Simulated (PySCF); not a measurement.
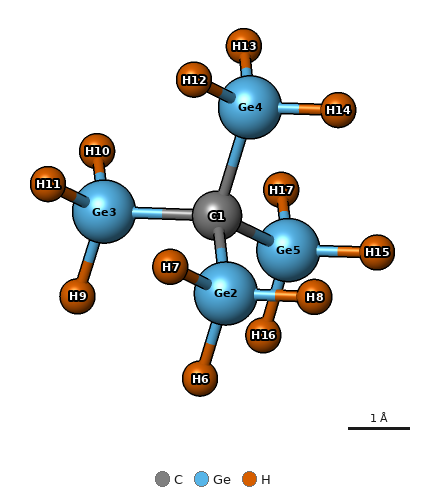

Fig. 1: The input geometry (ball-and-stick view, seen at a tilt; atoms are numbered from 1 in the order of the input). Sticks mark near contacts. Bond lengths as drawn: C–Ge 1.97 Å and Ge–H 1.54 Å.

## Excited-state calculation of CH12Ge4

System: CH12Ge4 (C(GeH3)4).
Method: TDDFT PBE0/def2-SVPD, vertical, gas phase, core orbitals frozen in the response (PySCF 2.14.0).

The geometry comes from this level: PBE0-D3(BJ)/def2-SVP.

### Output
```
coarse grid: 64512 points
cycle   1  E = -8351.0674008064  dE = -2.393e+00  |g| = 7.502e-01  |ddm| = 5.181e+00
cycle   2  E = -8351.0218687365  dE =  4.553e-02  |g| = 8.827e-01  |ddm| = 1.724e+00
cycle   3  E = -8351.1262459020  dE = -1.044e-01  |g| = 1.389e-01  |ddm| = 1.070e+00
cycle   4  E = -8351.1316306085  dE = -5.385e-03  |g| = 1.587e-02  |ddm| = 2.785e-01
cycle   5  E = -8351.1316876764  dE = -5.707e-05  |g| = 1.171e-03  |ddm| = 3.735e-02
cycle   6  E = -8351.1316880953  dE = -4.189e-07  |g| = 2.753e-04  |ddm| = 6.930e-03
final grid: 127824 points
cycle   7  E = -8351.1315171728  dE = -3.191e-07  |g| = 3.143e-04  |ddm| = 1.804e-02
cycle   8  E = -8351.1315171396  dE =  3.322e-08  |g| = 4.804e-04  |ddm| = 2.109e-03
cycle   9  E = -8351.1315172073  dE = -6.772e-08  |g| = 7.292e-05  |ddm| = 9.791e-04
cycle  10  E = -8351.1315172087  dE = -1.362e-09  |g| = 2.204e-05  |ddm| = 2.167e-04
cycle  11  E = -8351.1315172088  dE = -6.548e-11  |g| = 5.708e-06  |ddm| = 3.903e-05
```

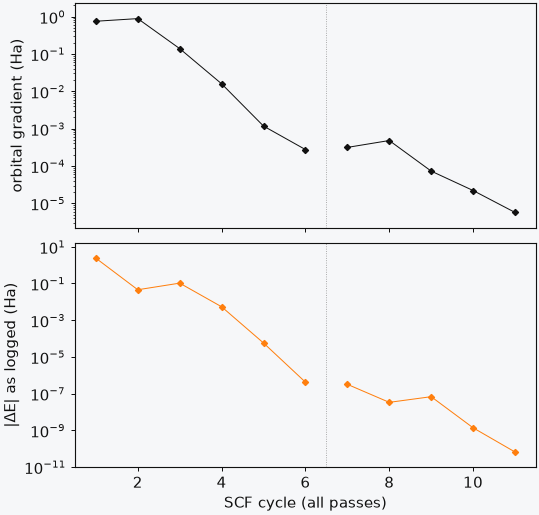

Fig. 2: Convergence of the self-consistent field: orbital gradient and size of the energy change against the SCF cycle. The dotted line marks the change from a coarse to the final integration grid. The first 6 cycles use a coarse grid, the final grid takes over at cycle 7, and the field converges after 11 cycles in all.

```
converged SCF energy = -8351.1315172088

Static polarisability (au): isotropic 137.246, principal 137.208 137.257 137.274

Singlet excitations
state   eV       nm        f      main configurations
  1   7.0980    174.7   0.01058   H->L 0.95
  2   7.1001    174.6   0.01064   H-1->L 0.95
  3   7.1041    174.5   0.01062   H-2->L 0.95
  4   7.4981    165.4   0.19071   H->L+1 0.94
  5   7.4999    165.3   0.19014   H-1->L+1 0.94
  6   7.5039    165.2   0.19122   H-2->L+1 0.94
  7   7.6822    161.4   0.00082   H->L+2 0.75, H->L+3 0.13
  8   7.6854    161.3   0.00106   H-1->L+2 0.39, H-1->L+3 0.27, H-2->L+2 0.24
  9   7.6870    161.3   0.00102   H-2->L+3 0.36, H-1->L+3 0.33, H->L+3 0.12
 10   7.6949    161.1   0.00003   H->L+3 0.57, H->L+2 0.15, H-1->L+3 0.10
 11   7.6968    161.1   0.00005   H-2->L+2 0.35, H-1->L+2 0.34, H-2->L+3 0.14
 12   7.6990    161.0   0.00002   H-2->L+3 0.39, H-2->L+2 0.30, H-1->L+3 0.22
 13   7.9070    156.8   0.00000   H-3->L 0.44, H-1->L+4 0.15, H->L+5 0.15
 14   7.9099    156.7   0.00001   H-5->L 0.24, H->L+6 0.23, H-4->L 0.19
 15   7.9106    156.7   0.00000   H-4->L 0.25, H-1->L+6 0.21, H-5->L 0.19

Triplet excitations (Tamm-Dancoff, eV): 6.7145 6.7168 6.7203 7.1512
```

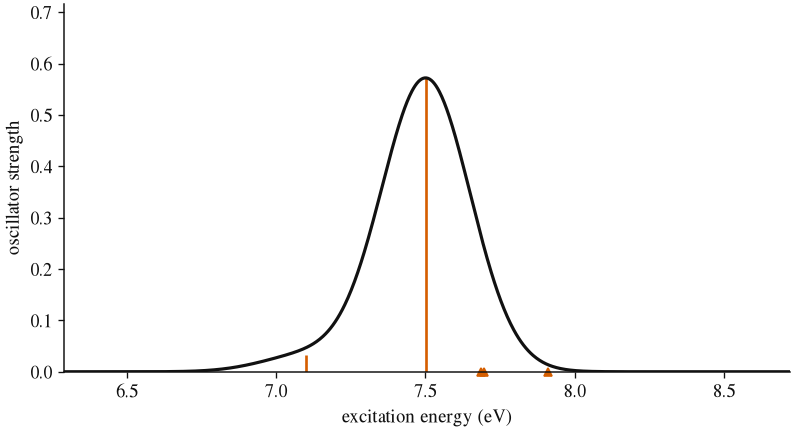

Fig. 3: Computed excitations as sticks (degenerate states added up, dark ones marked on the axis), with a Gaussian envelope of 0.35 eV full width at half maximum, scaled to the tallest. Of the 15 states the lowest lies at 7.10 eV (f = 0.011); the strongest line is at 7.50 eV, or 165 nm (f = 0.572, summed over 3 states that lie within 0.004 eV).

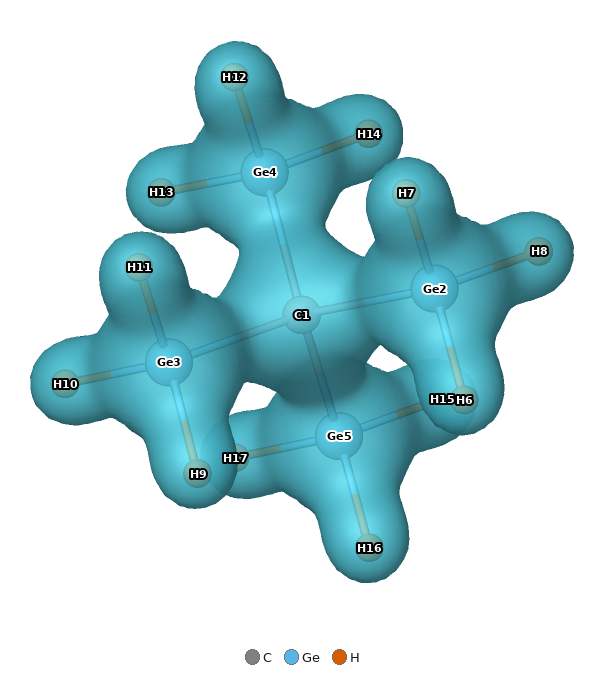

Fig. 4: Isosurface of the electron density at 0.5 e/Å³ (cyan), seen face on. At this value the surface is in one piece. On the grid the lowest density along these lines, outside the cores, is 0.82 e/Å³ (C–Ge, 1.97 Å) and 0.89 e/Å³ (Ge–H, 1.54 Å).

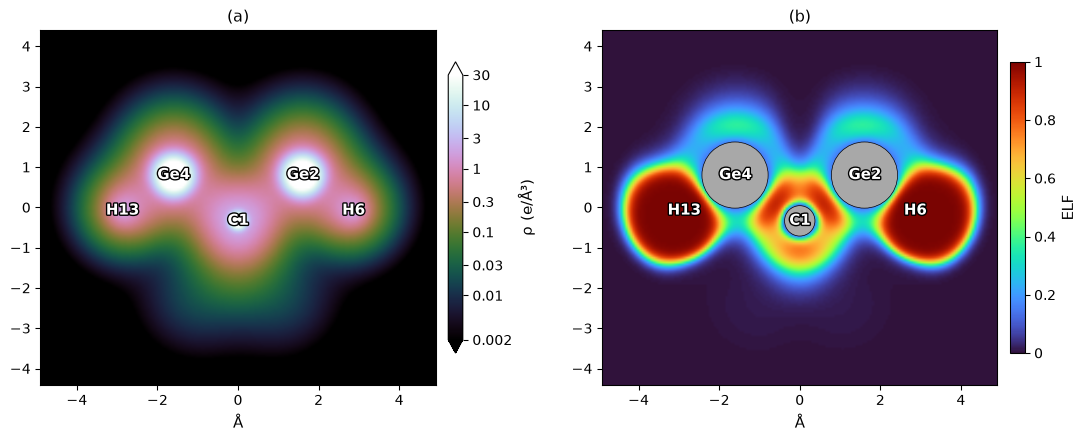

Fig. 5: (a) total electron density; (b) ELF on the plane of atoms C1, Ge2 and H6. Grey discs, where drawn, cover atomic cores. C–Ge (1.97 Å): ρ is about 0.83 e/Å³ halfway; the ELF peaks at about 0.90 in the valence shell of C, 0.7 Å from its nucleus, and is about 0.65 at the midpoint. Ge–H (1.54 Å): ρ at the midpoint is about 1 e/Å³, with its minimum of 0.89 e/Å³ about 0.9 Å from Ge; the ELF climbs to about 1 towards the hydrogen, as it does in any bond to H.

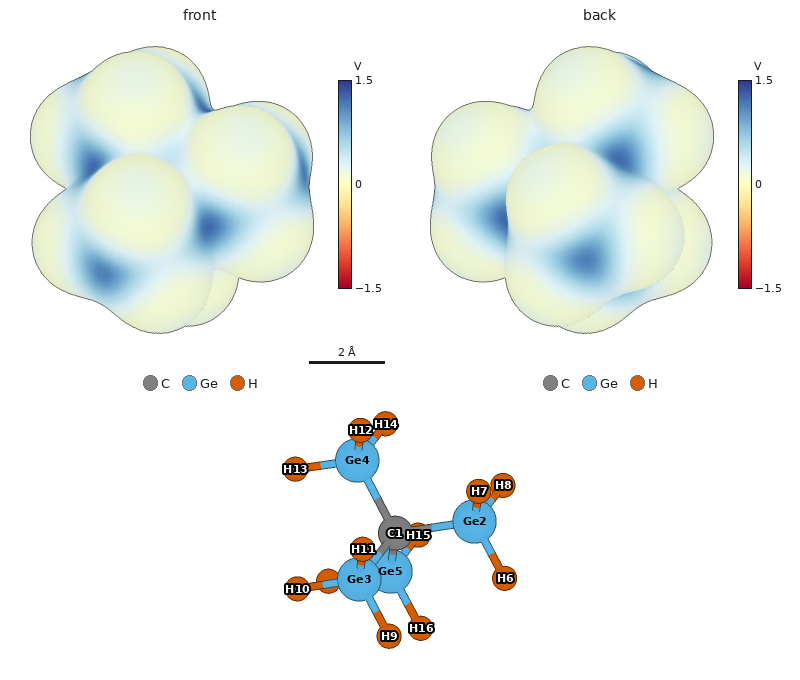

Fig. 6: The molecular electrostatic potential painted on the density surface at 0.002 e/bohr³, seen at a tilt and from behind; red is negative and blue positive. The bare structure is drawn below in the same view. A positive charge is drawn to the negative regions and a negative charge to the positive ones. Its dipole moment is zero.

The run was set up as follows.

### The input
```
{"job": {"kind": "uv", "xc": "PBE0", "basis": "def2-SVPD", "ip": false, "nstates": 15}, "charge": 0, "multiplicity": 1}
C     -0.002092    -0.000552     0.002280
Ge     0.625061     1.296482    -1.338616
Ge    -0.022813    -1.804667    -0.783149
Ge     1.209101     0.023825     1.553159
Ge    -1.819034     0.484841     0.582217
H     -0.318238     1.282398    -2.557994
H      2.049993     0.924941    -1.795327
H      0.640357     2.711257    -0.726164
H     -0.962465    -1.831020    -2.004927
H     -0.523534    -2.821230     0.262198
H      1.400262    -2.193942    -1.230676
H      2.632974    -0.366101     1.108506
H      0.718555    -0.982826     2.613068
H      1.241623     1.437061     2.168449
H     -1.804253     1.891883     1.212427
H     -2.771711     0.480511    -0.629941
H     -2.322327    -0.533464     1.624740
```

The first line tells a small driver script what to run in PySCF; the rest is the geometry in Å.

Command:
```bash
OMP_NUM_THREADS=1 python <driver script> task.json out
```

### Summary

| quantity | value |
| --- | --- |
| outcome | converged |
| total energy | −8351.131517 hartree |
| HOMO | −8.42 eV |
| LUMO | −0.21 eV |
| dipole moment | 0.01 D |
| mean polarisability | 137.25 a.u. |
| lowest singlet excitation | 7.10 eV |
| hardware | 1 CPU thread, shared host |
| wall time | 6 min |
| peak memory | 1.4 GiB |

Spin–orbit coupling is left out, which matters for the heavy atoms.

Hardware used: one thread of Intel Xeon at 2.5 GHz. The machine was shared with other jobs.
